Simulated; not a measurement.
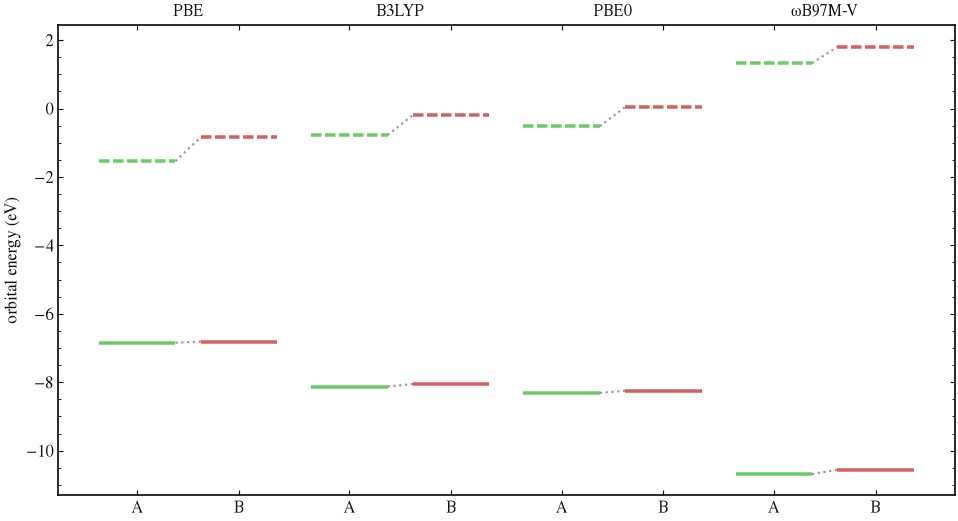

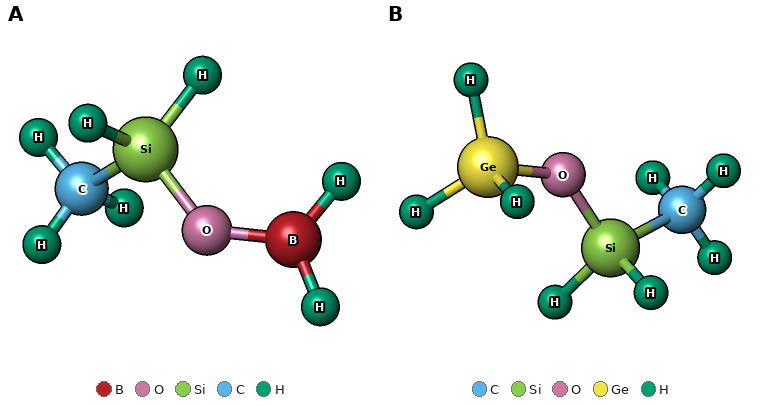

One change: A, CH₇BOSi (SMILES BO[SiH2]C), becomes B, CH₈GeOSi (SMILES C[SiH2][O][GeH3]). BH₂ on O is replaced by GeH₃. HOMO (solid) and LUMO (dashed) computed in def2-TZVPP at PBE0-D4/def2-TZVP geometries, both minima by their frequencies, gas phase. Empty levels above zero depend strongly on the basis.

Q: What does the change do to HOMO and LUMO?

A: PBE: the HOMO rises by 0.03 eV, the LUMO rises by 0.70 eV, and the separation goes from 5.31 to 5.98 eV. B3LYP: the HOMO rises by 0.07 eV, the LUMO rises by 0.59 eV, and the separation goes from 7.35 to 7.86 eV. PBE0: the HOMO rises by 0.06 eV, the LUMO rises by 0.56 eV, and the separation goes from 7.79 to 8.30 eV. ωB97M-V: the HOMO rises by 0.13 eV, the LUMO rises by 0.48 eV, and the separation goes from 12.01 to 12.36 eV.

Q: Do the functionals agree on the effect?

A: They agree on the direction for both levels; the HOMO shift lies between 0.03 and 0.13 eV and the LUMO shift between 0.48 and 0.70 eV, while the separations themselves differ by up to 6.7 eV between functionals.

Caveats: one conformer of each flexible molecule.
